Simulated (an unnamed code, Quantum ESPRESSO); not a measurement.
# Thickness dependence of honeycomb BP, part 6 of 7

Aim: screening, gap and ionisation potential of honeycomb BP against the number of layers.

Quantum ESPRESSO 7.5; plane-wave DFT, PBE, GBRV ultrasoft pseudopotentials; geometry by the unnamed code with PAW datasets.

So far. Step 13 (Potential by pp.x, 2 layers): The slope in the vacuum is 0.100 eV/Å for an applied 0.10 V/Å, as it should be. Step 14 (Bands along a path, 2 layers: no field): Along this path the valence top lies near K and the conduction bottom near K.

### Step 16. Relaxation with the unnamed code, 3 layers

Level of this step: plane-wave DFT, PBE-D3(BJ), unnamed-code PAW (unnamed code).

System of this step: honeycomb BP, 3 layers, AA' stacking. The cell holds 6 atoms: 3 P and 3 B. Its edges and angles: a = 3.210 Å, b = 3.210 Å, c = 23.600 Å, α = 90.0°, β = 90.0°, γ = 120.0°. It derives from BP. Vacuum lies along c.

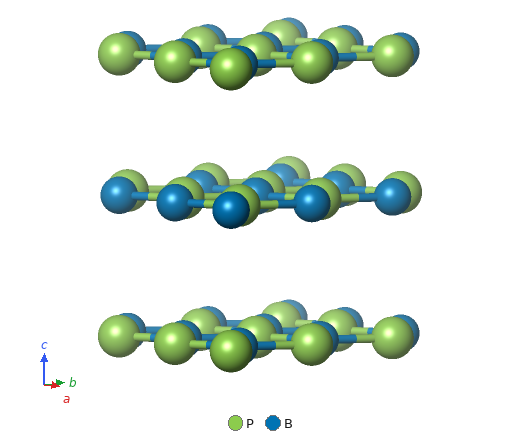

The cell of this step (phosphorus green, boron blue). 3×3×1 cells are drawn.

input.yaml reads:

```yaml
crystal:
  lattice:
    - [3.21, 0.0, 0.0]
    - [-1.605, 2.7799415461, 0.0]
    - [0.0, 0.0, 23.6]
  atoms:
    - { symbol: P, position: [0.6666666667, 0.3333333333, 0.3601694915] }
    - { symbol: B, position: [0.3333333333, 0.6666666667, 0.3601694915] }
    - { symbol: P, position: [0.3333333333, 0.6666666667, 0.5] }
    - { symbol: B, position: [0.6666666667, 0.3333333333, 0.5] }
    - { symbol: P, position: [0.6666666667, 0.3333333333, 0.6398305085] }
    - { symbol: B, position: [0.3333333333, 0.6666666667, 0.6398305085] }
kpoints:
  mp_grid: { grid: [12, 12, 1] }
hamiltonian:
  xc: pbe
  dispersion: d3bj
scf:
  occupations: { method: fermi_dirac, width: 0.05 }
  convergence: { dr2_threshold: 1.0e-08 }
efield:
  axis: 3
  dipole_correction: true
  ramp_position: 0.97
  ramp_width: 0.04
relax:
  f_tol: 0.01
  cell: { fix: [c, alpha, beta] }
output:
  write_potential: true
  write_density: true
  volumetric_format: npy
```

On the command line:

```bash
> dft run input.yaml --threads 2 --pin off --max-ram 4096MiB --backend cpu --events-out ev --progress --plain --runs-dir out
```

Numbers of over 12 decimals in the logs are rounded to 6 here.

Output:

```text
[...]
Crystal: 6 atoms, lattice volume = 210.597 Å³
Basis set: ecut = 420 eV, 4183 PW (Γ), exchange–correlation on 48×48×320 points (8 copies of the dense FFT grid, shifted against one another)
Bands: 18, of which v1, the nominal top of the filled ones, is band 12 counted from 1 (11 counted from 0)
Symmetry: 6 space group operations
k-points: 19 of 144 (time reversal used)
[...]
SCF iter   1: F=—  HF=-2735.950078 eV  |F-HF|=—  |Δ(HF+E_count)|=         —  Δρ=1.76e-3  dr2=2.80e-2  ethr=1.77e-3  p=-0.000 e·Å  D=-3.70e-4 V/Å  ΔV_dip=0.01 eV  dr2_dipole=2.65e-6  V_vac-E_F(+/−)=4.56/4.55 eV  ⟨swp⟩=10.4  Hψ=2907  notcnv=0
[...]
SCF iter  10: F=-2735.947870 eV  HF=-2735.947870 eV  |F-HF|=6.74e-9  |Δ(HF+E_count)|=   5.00e-9  Δρ=9.69e-7  dr2=1.01e-9  ethr=4.17e-11  p=-0.000 e·Å  D=-6.85e-8 V/Å  ΔV_dip=0.00 eV  dr2_dipole=1.81e-11  V_vac-E_F(+/−)=4.90/4.90 eV  ⟨swp⟩=10.3  Hψ=2269  notcnv=0
SCF 1 converged in 10 iterations: F = -2735.947870 eV  dr2 = 1.01e-9
[...]
relax step   1: F+E_penalty+E_count = -2735.94786958 eV  Δ(F+E_penalty+E_count) = +0.000e0 eV  max|allowed force component| = 1.941e-1 eV/Å  Δτ_max = 0.0000 Å  P = +0.071 GPa  Ω = 210.597 Å³  fix = [c, alpha, beta]  reactions: c +1.228 GPa  (10 SCF iters, accepted)
Crystal: 6 atoms, lattice volume = 210.140 Å³
Basis set: ecut = 420 eV, 4171 PW (Γ), exchange–correlation on 48×48×320 points (8 copies of the dense FFT grid, shifted against one another)
[...]
SCF iter   9: F=-2736.024657 eV  HF=-2736.024657 eV  |F-HF|=2.05e-10  |Δ(HF+E_count)|=   4.79e-9  Δρ=5.22e-7  dr2=1.84e-9  ethr=4.17e-11  p=-0.000 e·Å  D=-2.69e-6 V/Å  ΔV_dip=0.00 eV  dr2_dipole=1.35e-10  V_vac-E_F(+/−)=4.85/4.85 eV  ⟨swp⟩=9.6  Hψ=2108  notcnv=0
SCF 2 converged in 9 iterations: F = -2736.024657 eV  dr2 = 1.84e-9
relax step   2: F+E_penalty+E_count = -2736.02465691 eV  Δ(F+E_penalty+E_count) = -7.679e-2 eV  max|allowed force component| = 7.949e-2 eV/Å  Δτ_max = 0.1948 Å  P = +0.059 GPa  Ω = 210.140 Å³  energy of the carried Pulay correction = +1.185e-4 eV  fix = [c, alpha, beta]  reactions: c +0.821 GPa  (9 SCF iters, accepted)
Crystal: 6 atoms, lattice volume = 209.541 Å³
Basis set: ecut = 420 eV, 4147 PW (Γ), exchange–correlation on 48×48×320 points (8 copies of the dense FFT grid, shifted against one another)
[...]
SCF iter   9: F=-2736.068824 eV  HF=-2736.068824 eV  |F-HF|=2.82e-9  |Δ(HF+E_count)|=   8.34e-9  Δρ=6.39e-7  dr2=3.71e-9  ethr=4.17e-11  p=0.000 e·Å  D=2.59e-6 V/Å  ΔV_dip=-0.00 eV  dr2_dipole=2.78e-10  V_vac-E_F(+/−)=4.77/4.77 eV  ⟨swp⟩=9.7  Hψ=2163  notcnv=0
SCF 3 converged in 9 iterations: F = -2736.068824 eV  dr2 = 3.71e-9
[...]
relax step   3: F+E_penalty+E_count = -2736.06882394 eV  Δ(F+E_penalty+E_count) = -4.417e-2 eV  max|allowed force component| = 6.000e-2 eV/Å  Δτ_max = 0.1942 Å  P = +0.127 GPa  Ω = 209.541 Å³  energy of the carried Pulay correction = +2.742e-4 eV  fix = [c, alpha, beta]  reactions: c +0.399 GPa  (9 SCF iters, accepted)
[...]
relax step   4: F+E_penalty+E_count = -2736.08249572 eV  Δ(F+E_penalty+E_count) = -1.367e-2 eV  max|allowed force component| = 9.476e-3 eV/Å  Δτ_max = 0.1777 Å  P = +0.038 GPa  Ω = 209.499 Å³  energy of the carried Pulay correction = +2.849e-4 eV  fix = [c, alpha, beta]  reactions: c +0.059 GPa  (10 SCF iters, accepted)
[...]
relax step   5: F+E_penalty+E_count = -2736.08262253 eV  Δ(F+E_penalty+E_count) = -1.268e-4 eV  max|allowed force component| = 1.240e-2 eV/Å  Δτ_max = 0.0402 Å  P = +0.006 GPa  Ω = 209.549 Å³  energy of the carried Pulay correction = +2.720e-4 eV  fix = [c, alpha, beta]  reactions: c +0.011 GPa  (9 SCF iters, accepted)
[...]
relax step   6: F+E_penalty+E_count = -2736.08245271 eV  Δ(F+E_penalty+E_count) = +1.698e-4 eV  max|allowed force component| = 1.131e-2 eV/Å  Δτ_max = 0.0502 Å  P = -0.032 GPa  Ω = 209.608 Å³  energy of the carried Pulay correction = +2.566e-4 eV  fix = [c, alpha, beta]  (9 SCF iters, rejected (line search))
[...]
relax step   7: F+E_penalty+E_count = -2736.08284045 eV  Δ(F+E_penalty+E_count) = -2.179e-4 eV  max|allowed force component| = 1.227e-3 eV/Å  Δτ_max = 0.0151 Å  P = -0.002 GPa  Ω = 209.562 Å³  energy of the carried Pulay correction = +2.685e-4 eV  fix = [c, alpha, beta]  reactions: c +0.003 GPa  (9 SCF iters, accepted)
[...]
SCF iter   3: F=-2736.082538 eV  HF=-2736.082538 eV  |F-HF|=9.82e-11  |Δ(HF+E_count)|=   1.86e-8  Δρ=1.52e-6  dr2=3.86e-9  ethr=2.00e-11  p=0.000 e·Å  D=3.27e-6 V/Å  ΔV_dip=-0.00 eV  dr2_dipole=4.14e-10  V_vac-E_F(+/−)=4.73/4.73 eV  ⟨swp⟩=6.9  Hψ=2195  notcnv=0
SCF 8 converged in 3 iterations: F = -2736.082538 eV  dr2 = 3.86e-9
relax step   8: F+E_penalty+E_count = -2736.08253846 eV  Δ(F+E_penalty+E_count) = +3.020e-4 eV  max|allowed force component| = 1.240e-3 eV/Å  Δτ_max = 0.0000 Å  P = -0.003 GPa  Ω = 209.562 Å³  fix = [c, alpha, beta]  reactions: c -0.002 GPa  stress off target by 4.00e-3 GPa on what of the cell is left free  SCF on the basis re-selected at this cell (its energy is not comparable with the rows above)  (3 SCF iters)
[...]
WARN: The output density's exchange-correlation potential varies sharply where the density is thin. Do not read a vacuum level from v_tot or v_xc, or from such a field of the output density. On a cell that repeats whose density bears no net charge and no dipole along the vacuum's axis use v_es (v_loc + v_h of the components); under efield.dipole_correction with no amplitude use v_es + v_field, which holds any externa [...]
SCF converged after 3 iterations
Free energy (F): -2736.082538 eV
[...]
Internal energy: -2736.082517 eV  (E = F + TS)
E sigma→0 (E₀):  -2736.082528 eV
Entropy (-TS):   -0.000021 eV (-0.004 meV/atom)
Fermi energy:    -0.001957 eV
Dipole field:    D = -0.000023 V/Å  (p = -0.000027 e·Å, saw-weighted, corrected)
Work function:   Φ+ = 4.7353 eV   Φ− = 4.7348 eV
[...]
--- Forces (eV/Å), atoms counted from 1 ---
  atom   1  P     -0.00000000     0.00000000     0.00010032
  atom   2  B      0.00000000     0.00000000     0.00023444
  atom   3  P      0.00000000    -0.00000000    -0.00082379
  atom   4  B      0.00000000    -0.00000000    -0.00120719
  atom   5  P      0.00000000     0.00000000     0.00048627
  atom   6  B      0.00000000     0.00000000     0.00124545
  max |Σ_I F_I| component: 3.55e-5 eV/Å
--- Stress (GPa, compression-positive) ---
       -0.004003      -0.000000       0.000000
       -0.000000      -0.004003       0.000000
        0.000000       0.000000      -0.002446
  P = ⅓ Tr σ = -0.0035 GPa (-0.035 kbar)
--- Band table (eV; the first three rows and the last of 19) ---
  k-point 0: bands = [... 8 lower, -2.0634, -2.0634, -2.0451, -2.0451, 3.2840, 3.8265, 4.2121, 4.2121, ... 2 higher]
  k-point 1: bands = [... 8 lower, -2.5754, -2.3045, -2.2693, -2.2496, 3.3917, 3.8955, 4.0170, 4.1161, ... 2 higher]
  k-point 2: bands = [... 8 lower, -3.4587, -2.7829, -2.7450, -2.7226, 3.4739, 3.6053, 3.6417, 3.9476, ... 2 higher]
  k-point 18: bands = [... 8 lower, -6.6624, -0.6674, -0.6525, -0.4194, 0.4374, 0.6958, 0.7403, 5.0443, ... 2 higher]
--- Relaxed structure (7 steps of the walk, 6 accepted, 1 SCFs on fresh bases) ---
[...]
cell:  # Å, volume = 209.5623 Å³
    - [3.202103, -5.845144332362558e-19, 0]
    - [-1.601051, 2.773102, 0]
    - [0, 0, 23.6]
  atoms:
    - { symbol: P, position: [0.666667, 0.333333, 0.335589] }
    - { symbol: B, position: [0.333333, 0.666667, 0.335563] }
    - { symbol: P, position: [0.333333, 0.666667, 0.500084] }
    - { symbol: B, position: [0.666667, 0.333333, 0.500095] }
    - { symbol: P, position: [0.666667, 0.333333, 0.664329] }
    - { symbol: B, position: [0.333333, 0.666667, 0.664340] }
```

Elapsed: 33 s, on 2 threads of AMD EPYC 7R13 (Zen 3), shared host; peak memory 0.49 GiB; 65 s of CPU time.

Relaxation path:

| step | energy less that of the first step (eV) | largest force component (eV/Å) | pressure (GPa) | volume (Å³) |
| --- | --- | --- | --- | --- |
| 1 | 0.0000 | 0.1941 | 0.07 | 210.60 |
| 2 | -0.0768 | 0.0795 | 0.06 | 210.14 |
| 3 | -0.1210 | 0.0600 | 0.13 | 209.54 |
| 4 | -0.1346 | 0.0095 | 0.04 | 209.50 |
| 5 | -0.1348 | 0.0124 | 0.01 | 209.55 |
| 6 | -0.1346 | 0.0113 | -0.03 | 209.61 |
| 7 | -0.1350 | 0.0012 | 0.00 | 209.56 |
| 8* | -0.1347 | 0.0012 | 0.00 | 209.56 |

Relaxation steps marked * repeat the geometry before them on a plane-wave basis chosen anew for their cell, so energy and pressure can jump there. Relaxation step 6 was tried and not accepted.

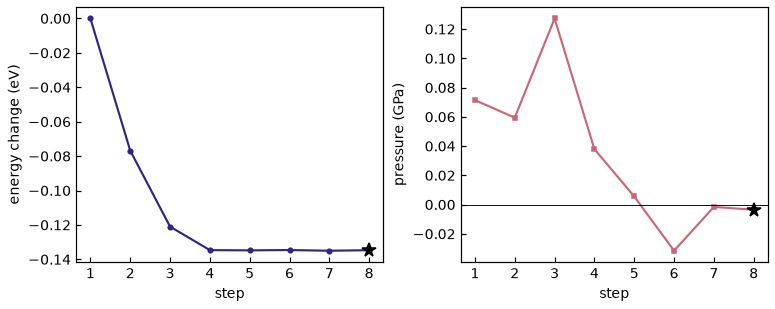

Energy and pressure along the relaxation. Stars mark steps on a basis chosen anew.

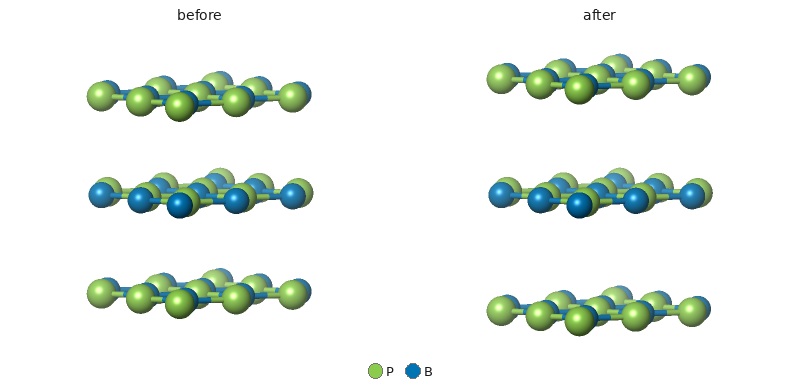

Before and after, at one scale.

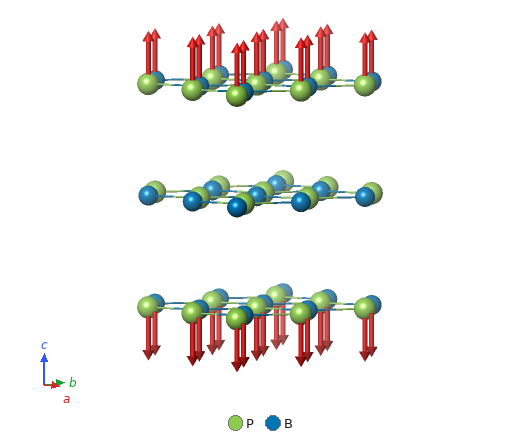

Displacements in the relaxation, exaggerated, measured against the changing cell; the longest in the cell stands for 0.58 Å. 3×3×1 cells are drawn.

| cell as run | before | after | change |
| --- | --- | --- | --- |
| a (Å) | 3.210 | 3.202 | -0.2 % |
| b (Å) | 3.210 | 3.202 | -0.2 % |

The atoms that moved most (Å, along periodic axes as changes of fractional coordinates times the final cell, across vacuum about the mean position):

| atom | dx | dy | dz | length |
| --- | --- | --- | --- | --- |
| B2 | 0.000 | 0.000 | -0.581 | 0.581 |
| P1 | 0.000 | 0.000 | -0.580 | 0.580 |
| B6 | 0.000 | 0.000 | 0.578 | 0.578 |
| P5 | 0.000 | 0.000 | 0.578 | 0.578 |

The relaxed structure:

```xyz
6
Lattice="3.2021 0.0000 0.0000 -1.6011 2.7731 0.0000 0.0000 0.0000 23.6000" Properties=species:S:1:pos:R:3
P     1.6011    0.9244    7.9199
B     0.0000    1.8487    7.9193
P     0.0000    1.8487   11.8020
B     1.6011    0.9244   11.8022
P     1.6011    0.9244   15.6782
B     0.0000    1.8487   15.6784
```

Read from the output:

| Property | Result |
| --- | --- |
| free energy | -2736.0825 eV |
| Fermi energy | -0.001957 eV |
| gap by band count | 0.8568 eV |
| dipole along the normal | -2.72e-5 e·Å |
| vacuum level at the upper face over a Fermi level inside the gap | 4.735 eV |
| vacuum level at the lower face over a Fermi level inside the gap | 4.735 eV |

### Step 17. Ground state, 3 layers: no field

Level of this step: plane-wave DFT, PBE, GBRV ultrasoft pseudopotentials (Quantum ESPRESSO 7.5).

n3.f0.in reads:

```
&control
  prefix = 'n3.f0'
  outdir = './out'
  pseudo_dir = './pseudo'
  calculation = 'scf'
  tprnfor = .true.
  tefield = .true.
  dipfield = .true.
/
&system
  ibrav = 0
  nat = 6
  ntyp = 2
  ecutwfc = 40
  ecutrho = 200
  occupations = 'smearing'
  smearing = 'fd'
  degauss = 0.004
  edir = 3
  emaxpos = 0.97
  eopreg = 0.04
  eamp = 0.0
  nbnd = 16
/
&electrons
  conv_thr = 1e-09
  mixing_beta = 0.4
  electron_maxstep = 120
  mixing_mode = 'plain'
/
ATOMIC_SPECIES
  P   30.9738  p_pbe_v1.5.uspp.F.UPF
  B   10.8100  b_pbe_v1.4.uspp.F.UPF
CELL_PARAMETERS angstrom
  3.20210274302111 -0.00000000000000 -0.00000000000000
  -1.60105137151056 2.77310232098412 -0.00000000000000
  -0.00000000000000 -0.00000000000000 23.60000000000000
ATOMIC_POSITIONS crystal
  P   0.666666666667 0.333333333333 0.335588644264
  B   0.333333333333 0.666666666667 0.335563427116
  P   0.333333333333 0.666666666667 0.500084401400
  B   0.666666666667 0.333333333333 0.500095102937
  P   0.666666666667 0.333333333333 0.664328792597
  B   0.333333333333 0.666666666667 0.664339631686
K_POINTS automatic
  12 12 1 0 0 0
```

On the command line:

```bash
> OMP_NUM_THREADS=1 mpirun -n 2 pw.x -nk 2 -in n3.f0.in > n3.f0.out
```

Output:

```text
[banner, memory and clock lines left out]
Program PWSCF v.7.5 starts
[...]
number of electrons       =        24.00
     number of Kohn-Sham states=           16
     kinetic-energy cutoff     =      40.0000  Ry
     charge density cutoff     =     200.0000  Ry
[...]
number of k points=    74  Fermi-Dirac smearing, width (Ry)=  0.0040
[...]
Dense  grid:    67755 G-vectors     FFT dimensions: (  27,  27, 216)
[...]
negative rho (up, down):  6.136E-05 0.000E+00
[...]
Starting wfcs are   24 randomized atomic wfcs
[...]
negative rho (up, down):  6.762E-05 0.000E+00
[...]
estimated scf accuracy    <       0.50683817 Ry
[...]
negative rho (up, down):  8.921E-05 0.000E+00
[...]
estimated scf accuracy    <       0.06765564 Ry
[...]
negative rho (up, down):  1.247E-04 0.000E+00
[...]
estimated scf accuracy    <       0.01167727 Ry
[...]
negative rho (up, down):  1.376E-04 0.000E+00
[...]
estimated scf accuracy    <       0.00044003 Ry
[...]
negative rho (up, down):  1.448E-04 0.000E+00
[...]
estimated scf accuracy    <       0.00005324 Ry
[...]
negative rho (up, down):  1.473E-04 0.000E+00
[...]
estimated scf accuracy    <       0.00000601 Ry
[...]
negative rho (up, down):  1.491E-04 0.000E+00
[...]
estimated scf accuracy    <       0.00000077 Ry
[...]
negative rho (up, down):  1.500E-04 0.000E+00
[...]
estimated scf accuracy    <       0.00000050 Ry
[...]
negative rho (up, down):  1.505E-04 0.000E+00
[...]
estimated scf accuracy    <       0.00000018 Ry
[...]
negative rho (up, down):  1.508E-04 0.000E+00
[...]
estimated scf accuracy    <          4.7E-09 Ry
[...]
negative rho (up, down):  1.510E-04 0.000E+00
[...]
estimated scf accuracy    <          2.9E-09 Ry
[...]
negative rho (up, down):  1.511E-04 0.000E+00
[...]
Total length         42.8136 bohr
[...]
estimated scf accuracy    <          2.2E-09 Ry
[...]
negative rho (up, down):  1.513E-04 0.000E+00
[...]
Computed dipole along edir(3) :
        Dipole                0.0000 Ry au,          0.0000 Debye
        Dipole field          0.0000 Ry au,
        Potential amp.       -0.0000 Ry
        Total length         42.8136 bohr
[...]
the Fermi energy is    -0.0157 ev
!    total energy              =     -65.74725397 Ry
     estimated scf accuracy    <          7.5E-11 Ry
     smearing contrib. (-TS)   =      -0.00000322 Ry
     internal energy E=F+TS    =     -65.74725075 Ry
[...]
one-electron contribution =    -477.39851576 Ry
     hartree contribution      =     244.23983673 Ry
     xc contribution           =     -26.62639220 Ry
     ewald contribution        =     194.03782048 Ry
     electric field correction =       0.00000000 Ry
     convergence has been achieved in  13 iterations
     negative rho (up, down):  1.513E-04 0.000E+00
[...]
Total force =     0.005363     Total SCF correction =     0.000016
[...]
```

This step gave:

| Item | Value |
| --- | --- |
| free energy | -894.5370 eV |
| Fermi energy | -0.0157 eV |
| dipole along the normal | 0 e·Å |
| valence top, on the run's zero | -0.4353 eV |
| conduction bottom, on the run's zero | 0.4287 eV |
| gap by band count | 0.8641 eV |

### Step 18. Potential by pp.x, 3 layers

n3.f0.pot.in reads:

```
&inputpp
  prefix = 'n3.f0'
  outdir = './out'
  filplot = 'n3.f0.pot.dat'
  plot_num = 11
/
```

On the command line:

```bash
> OMP_NUM_THREADS=1 mpirun -n 2 pp.x -in n3.f0.pot.in > n3.f0.pot.out
```

Numbers from this step:

```
slope of the potential above                                          : 3.41e-5 eV/Å
upper vacuum line continued to the top atoms, over the valence top    : 5.153 eV
slope of the potential below                                          : -2.38e-5 eV/Å
lower vacuum line continued to the bottom atoms, over the valence top : 5.154 eV
vacuum level at the upper face over the valence top of the mesh       : 5.154 eV
vacuum level at the lower face over the valence top of the mesh       : 5.154 eV
```

### Step 19. Ground state, 3 layers: field 0.1 V/Å

n3.f1.in, as its differences from the input of step 17:

```diff
@@ -1,3 +1,3 @@
 &control
-  prefix = 'n3.f0'
+  prefix = 'n3.f1'
   outdir = './out'
@@ -21,3 +21,3 @@
   eopreg = 0.04
-  eamp = 0.0
+  eamp = 0.00194469
   nbnd = 16
@@ -29,2 +29,3 @@
   mixing_mode = 'plain'
+  startingpot = 'file'
 /
```

On the command line:

```bash
> cp -r out/n3.f0.save out/n3.f1.save
> OMP_NUM_THREADS=1 mpirun -n 2 pw.x -nk 2 -in n3.f1.in > n3.f1.out
```

Output:

```text
[banner, memory and clock lines left out]
Program PWSCF v.7.5 starts
[...]
number of electrons       =        24.00
     number of Kohn-Sham states=           16
     kinetic-energy cutoff     =      40.0000  Ry
     charge density cutoff     =     200.0000  Ry
[...]
number of k points=    74  Fermi-Dirac smearing, width (Ry)=  0.0040
[...]
Dense  grid:    67755 G-vectors     FFT dimensions: (  27,  27, 216)
[...]
The initial density is read from file :
[...]
negative rho (up, down):  1.513E-04 0.000E+00
[...]
Starting wfcs are   24 randomized atomic wfcs
[...]
negative rho (up, down):  1.516E-04 0.000E+00
[...]
estimated scf accuracy    <       0.00402882 Ry
[...]
negative rho (up, down):  1.519E-04 0.000E+00
[...]
estimated scf accuracy    <       0.00597210 Ry
[...]
negative rho (up, down):  1.520E-04 0.000E+00
[...]
estimated scf accuracy    <       0.00002822 Ry
[...]
negative rho (up, down):  1.517E-04 0.000E+00
[...]
estimated scf accuracy    <       0.00000103 Ry
[...]
negative rho (up, down):  1.516E-04 0.000E+00
[...]
estimated scf accuracy    <       0.00000038 Ry
[...]
negative rho (up, down):  1.515E-04 0.000E+00
[...]
estimated scf accuracy    <       0.00000005 Ry
[...]
negative rho (up, down):  1.514E-04 0.000E+00
[...]
estimated scf accuracy    <       0.00000002 Ry
[...]
negative rho (up, down):  1.513E-04 0.000E+00
[...]
estimated scf accuracy    <          1.0E-09 Ry
[...]
negative rho (up, down):  1.513E-04 0.000E+00
[...]
Computed dipole along edir(3) :
        Dipole                0.0819 Ry au,          0.2083 Debye
        Dipole field          0.0007 Ry au,
        E field amplitude [Ha a.u.]:  1.9447E-03
        Potential amp.        0.1042 Ry
        Total length         42.8136 bohr
[...]
the Fermi energy is     0.0003 ev
!    total energy              =     -65.74741298 Ry
     estimated scf accuracy    <          8.5E-10 Ry
     smearing contrib. (-TS)   =      -0.00000378 Ry
     internal energy E=F+TS    =     -65.74740920 Ry
[...]
one-electron contribution =    -477.39808449 Ry
     hartree contribution      =     244.23945778 Ry
     xc contribution           =     -26.62634393 Ry
     ewald contribution        =     194.03782048 Ry
     electric field correction =      -0.00025903 Ry
     convergence has been achieved in   9 iterations
     negative rho (up, down):  1.513E-04 0.000E+00
[...]
Total force =     0.005367     Total SCF correction =     0.000088
[...]
```

Read from the output:

| Quantity | Value |
| --- | --- |
| free energy | -894.5391 eV |
| Fermi energy | 3.00e-4 eV |
| dipole along the normal | 0.04337 e·Å |
| valence top, on the run's zero | -0.4008 eV |
| conduction bottom, on the run's zero | 0.4257 eV |
| gap by band count | 0.8265 eV |

### Step 20. Electrostatic potential, 3 layers

n3.f1.pot.in reads:

```
&inputpp
  prefix = 'n3.f1'
  outdir = './out'
  filplot = 'n3.f1.pot.dat'
  plot_num = 11
/
```

On the command line:

```bash
> OMP_NUM_THREADS=1 mpirun -n 2 pp.x -in n3.f1.pot.in > n3.f1.pot.out
```

This step gave:

```
slope of the potential above                                          : 0.1000 eV/Å
upper vacuum line continued to the top atoms, over the valence top    : 5.080 eV
slope of the potential below                                          : 0.09997 eV/Å
lower vacuum line continued to the bottom atoms, over the valence top : 5.188 eV
```

The slope in the vacuum is 0.100 eV/Å for an applied 0.10 V/Å, as it should be.

[end of part 6 of 7]

[Logs are printed without paths, hosts, clocks, repeated set-up lines and the standing remarks that a program may print on its own settings, such as how far it seeks lower states.]

[Hosts, paths, dates, database ids (printed as entryN), source tags and the programs' standing remarks are cut or masked in the printed files.]

[Maps of the electrostatic potential energy from the unnamed code leave out the sawtooth potential of an applied field or a dipole correction, so their vacuum need not be flat; planar profiles and work functions include it.]
